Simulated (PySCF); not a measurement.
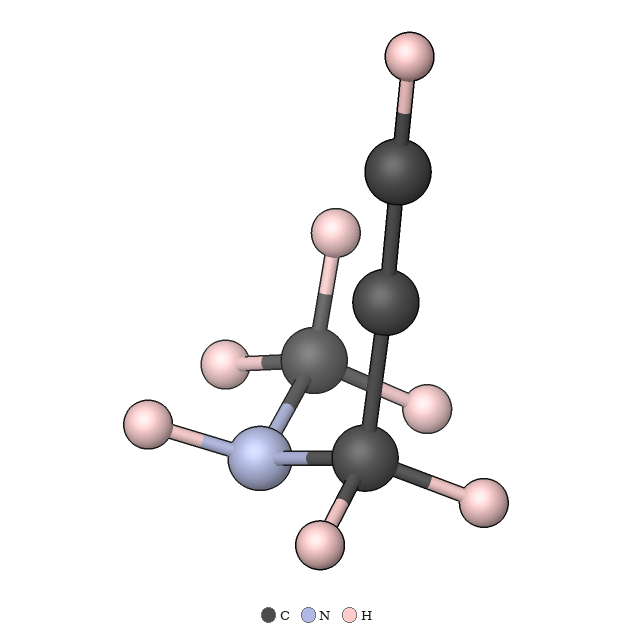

The picture shows a molecular structure as a ball-and-stick model. Every bond is drawn as one stick, whatever its order.

Describe the molecule.

The molecule is C4H7N. SMILES: `C#CCNC`. It has no ring. Among its groups: secondary amine, alkyne. This geometry has C1 symmetry. Coordination: 2 C linear; 2 C tetrahedral; 1 N trigonal pyramidal.

The parts below concern this one geometry. Atoms keep their numbers from picture to picture. The computed structure is the end point of a PBE0-D3(BJ)/def2-SVP optimisation. No frequency run is at hand to confirm it as a minimum.

## Bond orders

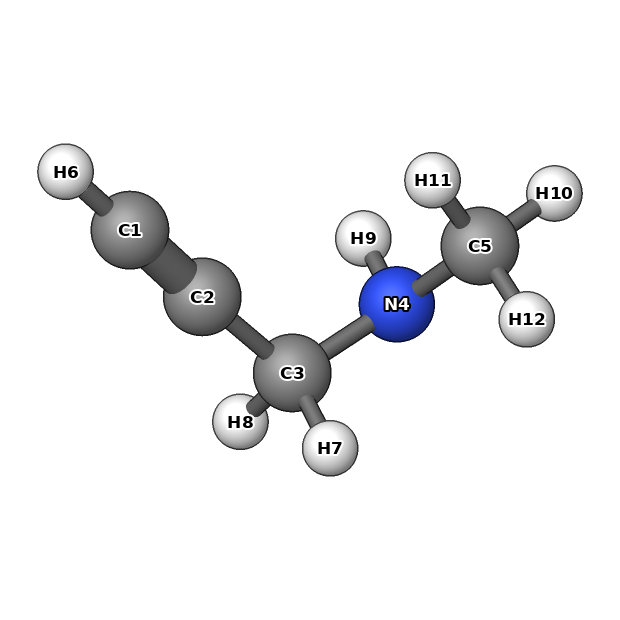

The thickness of each stick grows with its Mayer bond order. No frequency run is at hand to confirm it as a minimum. Method: PBE0/pcSseg-1 in benzene (IEF-PCM) (PySCF 2.14.0).

List the Mayer bond orders of C1–C2, C1–H6, C2–C3, C3–N4, C3–H7, C3–H8, N4–C5, N4–H9, C5–H10, C5–H11, C5–H12.

| bond | Mayer order | length (Å) |
| --- | --- | --- |
| C1–C2 | 2.60 | 1.212 |
| C1–H6 | 1.12 | 1.074 |
| C2–C3 | 0.99 | 1.471 |
| C3–N4 | 1.05 | 1.446 |
| C3–H7 | 0.93 | 1.104 |
| C3–H8 | 0.93 | 1.103 |
| N4–C5 | 0.99 | 1.444 |
| N4–H9 | 0.94 | 1.017 |
| C5–H10 | 0.97 | 1.100 |
| C5–H11 | 0.95 | 1.110 |
| C5–H12 | 0.96 | 1.103 |

## Electronic properties

No frequency run is at hand to confirm it as a minimum. Properties computed with PBE0/pcSseg-1 in benzene (IEF-PCM) (PySCF 2.14.0).

> Give the dipole moment at this level.

0.64 D.

> Give the HOMO energy (Kohn–Sham orbital) at this level.

−6.70 eV.

> What is the LUMO energy (Kohn–Sham orbital)?

0.91 eV.

## Excitation

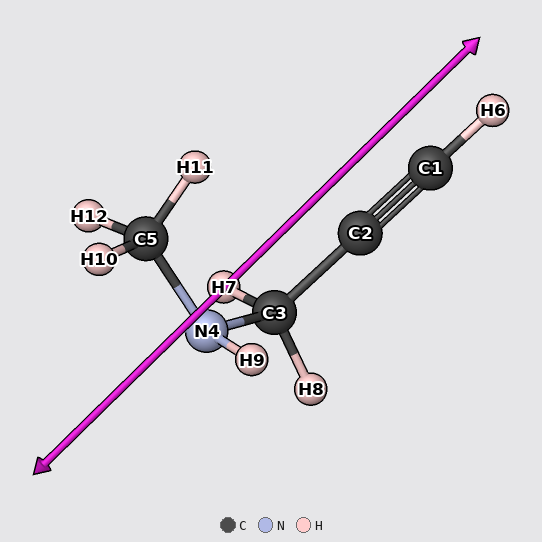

The double arrow shows the direction of the transition dipole to excited singlet state 5 (its length means nothing). No frequency run is at hand to confirm it as a minimum. Properties computed with TDDFT CAM-B3LYP/def2-SVPD, vertical, gas phase, core orbitals frozen in the response (PySCF 2.14.0).

> How is the transition polarised?

Nearly parallel to the C1–C2 bond.

> Where does the transition lie, and how strong is it?

7.19 eV (173 nm), oscillator strength 0.029, mainly HOMO → LUMO+1 (weight 0.61); transition dipole 1.02 D.

## Charges

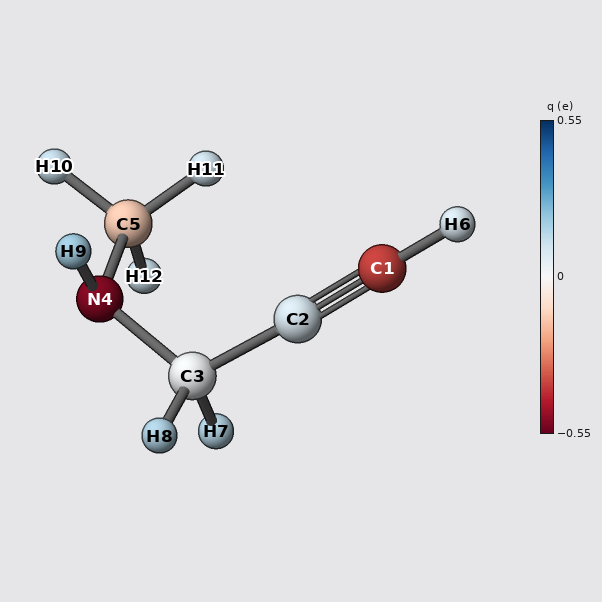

Atoms are coloured by their Mulliken charges. No frequency run is at hand to confirm it as a minimum. Method: PBE0/pcSseg-1 in benzene (IEF-PCM) (PySCF 2.14.0).

List the Mulliken charges.

| atom | value (e) |
| --- | --- |
| C1 | −0.37 |
| C2 | 0.08 |
| C3 | 0.01 |
| N4 | −0.50 |
| C5 | −0.14 |
| H6 | 0.08 |
| H7 | 0.15 |
| H8 | 0.16 |
| H9 | 0.19 |
| H10 | 0.12 |
| H11 | 0.10 |
| H12 | 0.11 |

Mulliken values depend strongly on the basis set and can even reverse the polarity of a bond.

Wall time of the runs with 12 atoms in the input: PBE0/pcSseg-1 NMR shielding, 7.9 s; PBE0-D3(BJ)/def2-SVP geometry optimisation, 12 s; TDDFT CAM-B3LYP/def2-SVPD, 16 s. They ran on one thread (processor not recorded). The times give a sense of scale, and aren't a controlled comparison.
